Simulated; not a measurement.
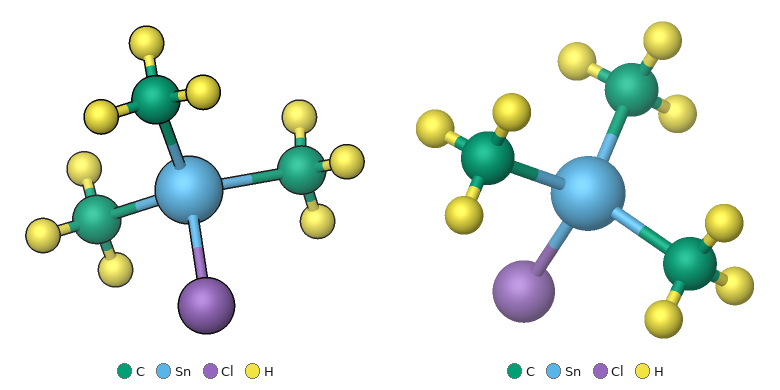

The same structure drawn twice, from different directions.

The geometry was computed by an optimisation with PBE0-D4/def2-TZVP.

### What is the molecular formula?

C3H9ClSn, 14 atoms: 3 carbon, 9 hydrogen, 1 chlorine and 1 tin.

### What is the point group of this geometry?

C3v.

### How many atoms are distinct by symmetry?

5: 3 C, 1 Sn, 1 Cl, 6 H, 3 H.

### Write the SMILES.

[CH3][Sn]([CH3])([CH3])[Cl]

### Count the bonded pairs by element.

9 C–H, 3 C–Sn, 1 Cl–Sn.

The PBE0-D4/def2-TZVP relaxation behind this (14 atoms in its input) took 26 s on one NVIDIA H100 GPU, with 2 threads of AMD EPYC 7R13. The host and GPU were shared, and the program was a development build.
